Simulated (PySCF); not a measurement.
# C4H6O2: the cost of one run

Programs: PySCF 2.14.0, with density-fitted response routines of our own. Each step states its level of theory. These are calculated values for one molecule in the gas phase, unless marked as measured. Atoms count from 0, in the outputs and in this text.

### Step 1. Starting geometry

12 atoms, charge 0, multiplicity 1; geometry from: MMFF94s. The atoms were then displaced at random by about 0.03 Å, so the start is not that level's minimum.

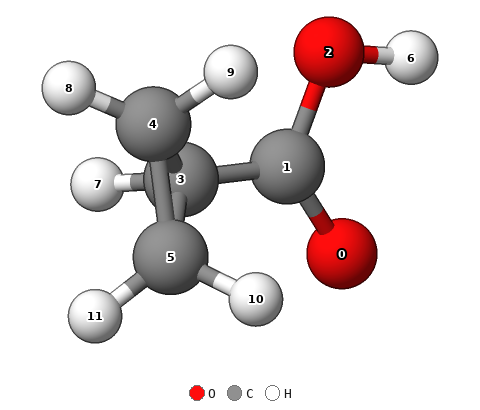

As it starts; oxygen red, carbon grey, hydrogen white, atoms numbered.

### Step 2. Relaxing the molecule at PBE0-D3(BJ)/def2-SVP

The job: settings as JSON, then the geometry in Å.

```
{"job": {"xc": "PBE0", "basis": "def2-SVP", "d3": "d3bj", "grid": 1, "shake": 0.03, "kind": "geom"}, "charge": 0, "multiplicity": 1}
O      2.140450    -1.055570    -0.419550
C      1.261350    -0.073810    -0.447340
O      1.603840     1.221500    -0.429150
C     -0.082550    -0.233230    -0.536900
C     -1.141140     0.586620     0.255010
C     -0.943810    -0.823140     0.634360
H      2.669760     1.170570    -0.357330
H     -0.470430    -0.526540    -1.528250
H     -2.075920     0.911210    -0.115840
H     -0.726390     1.349070     0.981740
H     -0.404310    -1.077520     1.571030
H     -1.715370    -1.531910     0.443220
```

Run with:

```
OMP_NUM_THREADS=1 python probes_run.py task.json out
```

One launch serves the whole session: the jobs run in the order shown.

**Question.** How long does this first job take on 1 thread of Arm Neoverse V1, shared host, and how much memory does it need?

About 83 s, with a peak of 0.47 GiB.
